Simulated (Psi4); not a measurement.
**C3H6S2 (1,2-dithiolane): MP2/def2-SVP**

Aim: the vertical ionisation energy of C3H6S2 (1,2-dithiolane) at MP2/def2-SVP, from 2 runs. 

The calculation is run with Psi4 1.11.

2 further runs of the same task are left out: 2 set aside as unsound or not needed.

**1. Starting point**

C3H6S2 has 11 atoms, charge 0, and is taken as a singlet. SMILES: `C1CSSC1`. Geometry: relaxed at PBE0-D4/def2-TZVP. This is one conformer, not always the lowest.

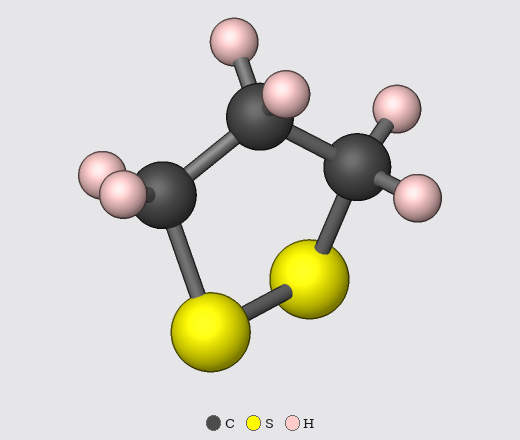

Viewed from a chosen angle; carbon dark grey, sulfur yellow, hydrogen pink.

**2. The energy at MP2/def2-SVP**

The input, c3h6s2.xyz:

```xyz
11
C3H6S2
C     -0.396550     0.604500     0.214440
C     -0.012890    -0.551730     1.152530
S      1.365860    -1.467590     0.422440
S      0.497060    -1.377810    -1.432750
C      0.126470     0.379240    -1.213670
H      0.010150     1.545120     0.591820
H     -1.484250     0.701350     0.205070
H     -0.849150    -1.238940     1.286410
H      0.310830    -0.198400     2.133780
H     -0.608550     0.656870    -1.972070
H      1.041010     0.947370    -1.387980
```

The input, run_ase.py:

```python
import numpy as np
from ase.calculators.psi4 import Psi4
from ase.io import read

mol = read('c3h6s2.xyz')
calc = Psi4(atoms=mol, method='mp2', basis='def2-SVP', memory='1600MB', num_threads=1, charge=0, multiplicity=1, label='psi4-calc')
calc.psi4.set_options({'puream': True, 'e_convergence': 1e-09, 'd_convergence': 1e-08, 'scf_type': 'pk', 'num_frozen_docc': 13, 'mp2_type': 'conv'})
mol.calc = calc

print(f'energy: {mol.get_potential_energy():.6f} eV')
```

Launch:

```
$ python run_ase.py
```

psi4-calc.dat:

```text
[...]
  Running in c1 symmetry.
[...]
  Nuclear repulsion =  298.761683552584373
[...]
  Multiplicity = 1
[...]
  Nalpha       = 28
  Nbeta        = 28
[...]
    Number of basis functions: 108
[...]
   @RHF iter   1:  -911.72491398045406   -3.34117e-02   3.10256e-03 DIIS/ADIIS
[...]
   @RHF iter  11:  -911.80832888909003   -1.08002e-11   7.05528e-09 DIIS
[...]
    Orbital Energies [Eh]
    ---------------------
    Doubly Occupied:
       1A    -91.927530     2A    -91.927507     3A    -11.268653
       4A    -11.268650     5A    -11.249677     6A     -8.964283
       7A     -8.964117     8A     -6.651944     9A     -6.651662
      10A     -6.650224    11A     -6.650147    12A     -6.647493
      13A     -6.647474    14A     -1.136230    15A     -0.990347
      16A     -0.988116    17A     -0.792940    18A     -0.787112
      19A     -0.663351    20A     -0.637468    21A     -0.592626
      22A     -0.541008    23A     -0.515612    24A     -0.494906
      25A     -0.461879    26A     -0.441608    27A     -0.394356
      28A     -0.321419
[...]
  @RHF Final Energy:  -911.80832888909003
   => Energetics <=
    Nuclear Repulsion Energy =            298.7616835525843726
    One-Electron Energy =               -1850.6833446300952346
    Two-Electron Energy =                 640.1133321884208272
    Total Energy =                       -911.8083288890900349
[...]
 Multipole Moments:
 ------------------------------------------------------------------------------------
     Multipole            Electronic (a.u.)      Nuclear  (a.u.)        Total (a.u.)
 ------------------------------------------------------------------------------------
 L = 1.  Multiply by 2.5417464519 to convert [e a0] to [Debye]
 Dipole X            :          3.7669994           -4.3553242           -0.5883247
 Dipole Y            :         -5.7537408            6.6525321            0.8987913
 Dipole Z            :         -2.0432504            2.3622658            0.3190154
 Magnitude           :                                                    1.1205903
[...]
	SCS-MP2 Total Energy (a.u.)        :  -912.47956941690938
	SOS-MP2 Total Energy (a.u.)        :  -912.42429297348338
	SCSN-MP2 Total Energy (a.u.)       :  -912.10018851037898
[...]
	SOS-PI-MP2 Total Energy (a.u.)     :  -912.52695365421562
[...]
	MP2 Total Energy (a.u.)            :  -912.48746162302905
[...]
```

The script printed:

```text
energy: -24830.048561 eV
```

Run time: 10 s. Hardware: 1 thread of AMD EPYC 7R43 (Zen 3), shared host; peak memory 0.76 GiB.

**3. The doublet cation, same level**

The input, input.json:

```json
{
 "schema_name": "qcschema_input",
 "schema_version": 1,
 "molecule": {
  "schema_name": "qcschema_molecule",
  "schema_version": 2,
  "symbols": ["C", "C", "S", "S", "C", "H", "H", "H", "H", "H", "H"],
  "geometry": [-0.74937089, 1.14233944, 0.40523287, -0.02435857, -1.04261859, 2.17796605, 2.58110132, -2.77334316, 0.7982959, 0.93930727, -2.60368355, -2.70750511, 0.23899366, 0.71665974, -2.29350391, 0.01918072, 2.91985363, 1.11837772, -2.804826, 1.32535942, 0.38752614, -1.60466094, -2.34125728, 2.43096258, 0.58738357, -0.37492166, 4.03225981, -1.14999283, 1.2413044, -3.7266722, 1.96722379, 1.79026984, -2.62290207],
  "molecular_charge": 1,
  "molecular_multiplicity": 2,
  "fix_symmetry": "c1"
 },
 "driver": "energy",
 "model": {
  "method": "mp2",
  "basis": "def2-SVP"
 },
 "keywords": {
  "reference": "uhf",
  "puream": true,
  "e_convergence": 1e-09,
  "d_convergence": 1e-08,
  "scf_type": "pk",
  "num_frozen_docc": 13,
  "mp2_type": "conv",
  "maxiter": 100
 }
}
```

Launch:

```
$ psi4 --qcschema input.json -n 1 --memory 1600MB
```

stdout:

```text
[...]
  Running in c1 symmetry.
[...]
  Nuclear repulsion =  298.761683755237300
[...]
  Multiplicity = 2
[...]
  Nalpha       = 28
  Nbeta        = 27
[...]
    Number of basis functions: 108
[...]
   @UHF iter   1:  -911.40848388839208    2.83018e-01   3.61291e-03 DIIS/ADIIS
[...]
   @UHF iter  24:  -911.52372606528502   -1.25056e-12   8.36787e-09 DIIS
[...]
   @S^2 Observed:                7.745804599E-01
[...]
    Orbital Energies [Eh]
    ---------------------
    Alpha Occupied:
       1A    -92.216647     2A    -92.216548     3A    -11.476301
       4A    -11.476278     5A    -11.439654     6A     -9.251336
       7A     -9.251137     8A     -6.944386     9A     -6.944277
      10A     -6.935506    11A     -6.935267    12A     -6.933792
      13A     -6.933645    14A     -1.383042    15A     -1.225881
      16A     -1.216557    17A     -1.035586    18A     -0.998647
      19A     -0.869162    20A     -0.848746    21A     -0.811044
      22A     -0.767559    23A     -0.723001    24A     -0.718888
      25A     -0.684742    26A     -0.680322    27A     -0.658713
      28A     -0.613061
    Alpha Virtual:
[...]
  @UHF Final Energy:  -911.52372606528502
   => Energetics <=
    Nuclear Repulsion Energy =            298.7616837552372999
    One-Electron Energy =               -1837.1680244143187792
    Two-Electron Energy =                 626.8826145937964611
    Total Energy =                       -911.5237260652850182
  UHF NO Occupations:
  HONO-2 :   26  A 1.9979194
  HONO-1 :   27  A 1.9913550
[...]
 Multipole Moments:
 ------------------------------------------------------------------------------------
     Multipole            Electronic (a.u.)      Nuclear  (a.u.)        Total (a.u.)
 ------------------------------------------------------------------------------------
 L = 1.  Multiply by 2.5417464519 to convert [e a0] to [Debye]
 Dipole X            :          3.9225997           -4.3553242           -0.4327245
 Dipole Y            :         -5.9914975            6.6525321            0.6610346
 Dipole Z            :         -2.1282464            2.3622658            0.2340194
 Magnitude           :                                                    0.8240038
[...]
	SCS-MP2 Total Energy (a.u.)        :  -912.18371728810507
	SOS-MP2 Total Energy (a.u.)        :  -912.12874177237711
	SCSN-MP2 Total Energy (a.u.)       :  -911.81399678832838
[...]
	SOS-PI-MP2 Total Energy (a.u.)     :  -912.22957772355915
[...]
	MP2 Total Energy (a.u.)            :  -912.19283236837884
[...]
```

The result, in JSON:

```text
{
 "driver": "energy",
 "model": {
  "method": "mp2",
  "basis": "def2-SVP"
 },
 "success": true,
 "return_result": -912.1928323683788,
 "properties": {
  "calcinfo_nbasis": 108,
  "calcinfo_nmo": 108,
  "calcinfo_nalpha": 28,
  "calcinfo_nbeta": 27,
  "calcinfo_natom": 11,
  "nuclear_repulsion_energy": 298.7616837552373,
  "return_energy": -912.1928323683788,
  "scf_one_electron_energy": -1837.1680244143188,
  "scf_two_electron_energy": 626.8826145937965,
  "scf_dipole_moment": [-0.4327244645429218, 0.6610345907664952, 0.2340194224335006],
  "scf_total_energy": -911.523726065285,
  "scf_iterations": 24,
  "mp2_same_spin_correlation_energy": -0.16492654718373576,
  "mp2_opposite_spin_correlation_energy": -0.5041797559100833,
  "mp2_singles_energy": 0.0,
  "mp2_doubles_energy": -0.6691063030938191,
  "mp2_correlation_energy": -0.6691063030938267,
  "mp2_total_energy": -912.1928323683788
 }
}
```

It took 13 s on 1 thread of AMD EPYC 7R43 (Zen 3), shared host; peak memory 0.75 GiB.

**4. What came out**

At MP2/def2-SVP, 13 core orbitals frozen:

| quantity | value |
| --- | --- |
| singlet C3H6S2: total energy | -912.48746 Eh |
| singlet C3H6S2: HOMO energy (Hartree–Fock orbitals) | -8.75 eV |
| singlet C3H6S2: LUMO energy (Hartree–Fock orbitals) | 3.90 eV |
| singlet C3H6S2: HOMO–LUMO gap (Hartree–Fock orbitals) | 12.65 eV |
| singlet C3H6S2: correlation energy (13 core orbitals frozen) | -679.1 mEh |
| doublet cation: total energy | -912.19283 Eh |
| doublet cation: HOMO energy (Hartree–Fock orbitals) (highest over α and β) | -15.49 eV |
| doublet cation: LUMO energy (Hartree–Fock orbitals) (lowest over α and β) | -6.75 eV |
| doublet cation: correlation energy (13 core orbitals frozen) | -669.1 mEh |
| doublet cation: ⟨S²⟩ of the reference determinant | 0.775 |
| vertical ionisation energy (to the doublet cation) | 8.017 eV |

**Reading.** Removing an electron at fixed nuclei costs 8.02 eV (185 kcal/mol).
